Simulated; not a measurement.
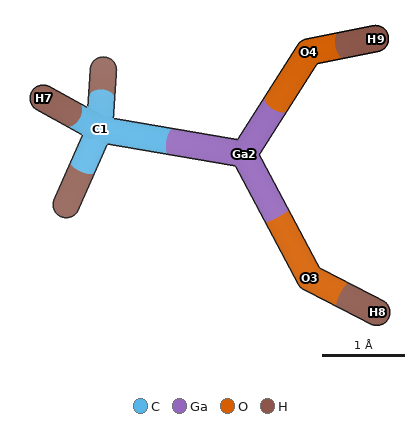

**Figure 1.** The input geometry (stick view, seen at an oblique angle; atoms are numbered from 1 in the order of the input). Sticks mark near contacts. Bond lengths as drawn: C–Ga 1.96 Å, C–H 1.08 to 1.09 Å, Ga–O 1.73 Å and H–O 0.95 Å.

# Single-point calculation of CH$_{5}$GaO$_{2}$ (charge +1)

- system: CH$_{5}$GaO$_{2}$, charge +1, multiplicity 2
- method: HF/3-21G, UHF

The geometry was optimised with HF/3-21G.

**Input**
```yaml
crystal:
  periodic: [false, false, false]
  atoms:
    - {symbol: C, position_ang: [0.137810, 0.731956, -1.359014]}
    - {symbol: Ga, position_ang: [-0.026316, -0.202928, 0.350624]}
    - {symbol: O, position_ang: [0.230551, -1.908305, 0.458220]}
    - {symbol: O, position_ang: [-0.424638, 0.665341, 1.789598]}
    - {symbol: H, position_ang: [0.254844, 0.025760, -2.173196]}
    - {symbol: H, position_ang: [0.999219, 1.392057, -1.358614]}
    - {symbol: H, position_ang: [-0.741037, 1.336545, -1.556582]}
    - {symbol: H, position_ang: [0.225682, -2.603410, 1.111413]}
    - {symbol: H, position_ang: [-0.567715, 0.516884, 2.720651]}
basis:
  gaussian:
    orbitals: 3-21G.json
total_charge: 1
magnetization:
  spin_polarized: true
  initial_magnetization: 1
hamiltonian:
  xc: hf
```

Run on 1 thread of AMD EPYC (Zen 3), 64 GiB of memory available, shared host.

Run as:
```bash
dft run molecule.yaml --threads 1 --pin off --max-ram 3480MiB --events-out events.jsonl --progress --plain --runs-dir runs
```

**Log**
```
Functional definition: HF
  name "HF"
  exchange = exact_x
  correlation = 0
607 factors; integrals over basis functions are off by at most 9.4e-4 eV
mean field evaluation 1: about -57219.1165 eV, gradient 4.8e1 eV
mean field evaluation 2: about -57219.1894 eV, gradient 4.8e1 eV
mean field evaluation 4: about -57226.7828 eV, gradient 1.9e0 eV
mean field evaluation 8: about -57226.8503 eV, gradient 2.9e-1 eV
mean field evaluation 16: about -57224.3465 eV, gradient 2.1e1 eV
mean field evaluation 32: about -57227.7913 eV, gradient 2.0e-1 eV
mean field evaluation 64: about -57225.2885 eV, gradient 1.0e0 eV
mean field evaluation 96: about -57227.1320 eV, gradient 8.1e-1 eV
mean field evaluation 128: about -57227.7568 eV, gradient 6.3e-1 eV
mean field evaluation 160: about -57227.7631 eV, gradient 5.6e-2 eV
mean field evaluation 192: about -57226.8263 eV, gradient 7.8e-1 eV
mean field -57227.79224641 eV, -2103.0825746647 hartree, gradient 4.1e-6 eV, S^2 0.754154; 4 other end points of the search recorded, 0 dependent functions left out
reference -57227.79224641 eV, -2103.0825746647 hartree; 29, 28 occupied and 31, 32 virtual orbitals, 607 factors
Total energy: -57227.79224641 eV, -2103.0825746647 hartree
```

**Summary**

| quantity | value |
| --- | --- |
| outcome | converged |
| total energy | −2103.082575 hartree |
| basis functions | 60 |
| ⟨S²⟩ | 0.754 |
| SCF solution under orbital rotations | stable |
| wall time | 7.2 s |
| peak memory | 0.16 GiB |
